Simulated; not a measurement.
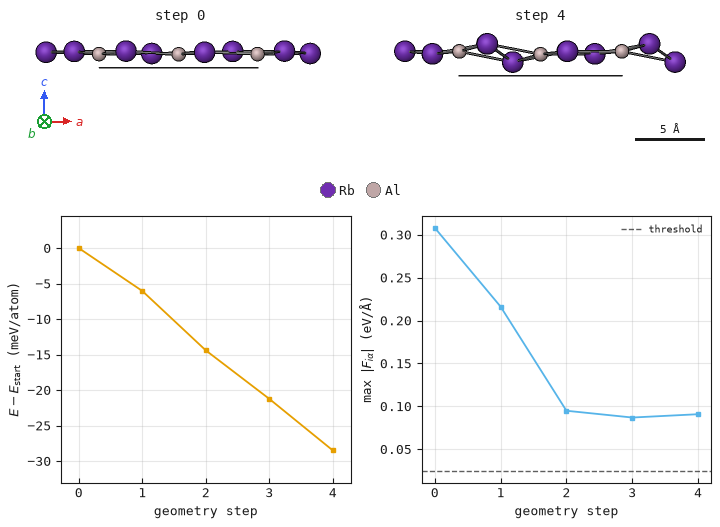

First and last geometry of a relaxation of a free-standing layer of Rb₂Al (a generated structure, set up in P1) (coarse preliminary run), with the history of the run. Style: ball-and-stick. Shown: the cell of the calculation, outlined in the plane, without the vacuum, along the b axis.

Computed with DFT PBE, scalar-relativistic, plane waves, PAW.

Input
```yaml
crystal:
  lattice:
    - [13.6034790861, -0.2988376638, 0.0]
    - [-3.5302702758, 6.1175650604, 0.0]
    - [0.0, 0.0, 23.8]
  atoms:
    - { symbol: Rb, position: [0.3298215853, 0.3431192546, 0.2918595047] }
    - { symbol: Rb, position: [0.8408839357, 0.3648774355, 0.2982300533] }
    - { symbol: Rb, position: [0.1676363714, 0.6717984946, 0.2993036395] }
    - { symbol: Rb, position: [0.6635794899, 0.6583866859, 0.2957600884] }
    - { symbol: Al, position: [-0.0022000483, -0.0188446398, 0.2900501944] }
    - { symbol: Al, position: [0.5002786659, -0.0193372308, 0.2895024023] }
  periodic: [true, true, false]
basis:
  ecutwfc: 420
kpoints:
  mp_grid: { grid: [4, 4, 1] }
hamiltonian:
  xc: pbe
scf:
  occupations: { method: gaussian, width: 0.2 }
  lower_state_search: "off"
output:
  forces: true
  stress: true
  eigenvalues: true
relax:
  adjacent_minimum: "off"
  f_tol: 0.025
  max_steps: 60
  cell: { stress_2d_tol: 0.08 }
```

Launched with:
```bash
dft run input.yaml --threads 1 --pin off --max-ram 2048MiB --backend cpu --events-out ev --progress --plain --runs-dir out
```

Question: What do the curves and the structures tell?

Answer: The run failed before the relaxation converged. The energy falls by 28.5 meV per atom in 4 geometry steps. Largest force component: 0.31 eV/Å at the start, 0.091 eV/Å at the end. The atom that moves furthest relative to the cell and the layer's centre is Rb1 (0.64 Å at 10° to the normal (−c side)). By element the largest moves are Rb 0.64 Å, Al 0.24 Å. In the plane the drawn cell goes a 13.607 → 13.835 Å (+1.7 %), b 7.063 → 6.983 Å (−1.1 %). Some distances before and after: Rb2–Al5 3.729 → 4.035 Å, Rb2–Rb3 3.804 → 4.080 Å, Rb2–Rb4 4.270 → 4.018 Å, Rb1–Al6 3.850 → 4.098 Å. Among the angles between lasting bonds that change: Rb3–Rb1–Al6 176.3° → 153.3°, Rb1–Rb3–Al5 174.5° → 153.4°, Rb1–Rb3–Al5 174.0° → 153.7°. The run took 5.8 min on 1 thread of Arm Neoverse V1 (shared host), peak memory 1.4 GiB.
